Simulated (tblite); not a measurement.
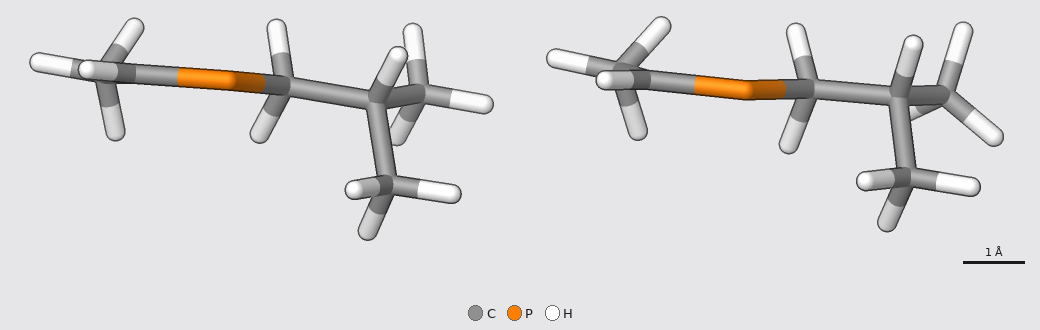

Two geometries of C6H13P, drawn at one scale. One is the start of a relaxation, the other its converged end. The picture is a stick view, seen from a free direction.

Method: GFN2-xTB geometry optimisation, gas phase (tblite). 

**Which geometry has the lower energy?**

The left one is the relaxed one. An H atom moves most after the best rigid fit: 0.58 Å. Largest moves by element: H 0.58 Å, P 0.28 Å, C 0.19 Å. Some distances before and after: C–H 1.145 → 1.094 Å, C–H 1.128 → 1.089 Å, C–C 1.501 → 1.529 Å, C–P 1.889 → 1.870 Å. Bond angles that change, for instance: C–P–C 116.6° → 101.4°, C–C–P 115.8° → 128.4°, C–C–H 122.8° → 116.2°. Groups turn about C–C by about 35°. The energy falls by 19.7 kcal/mol in 58 geometry steps.

Timing: the GFN2-xTB geometry optimisation behind this (20 atoms in its input) needed 0.54 s on one thread of Intel Xeon Platinum 8488C, with a peak memory of 0.18 GiB. The host was shared, so the time is rough.
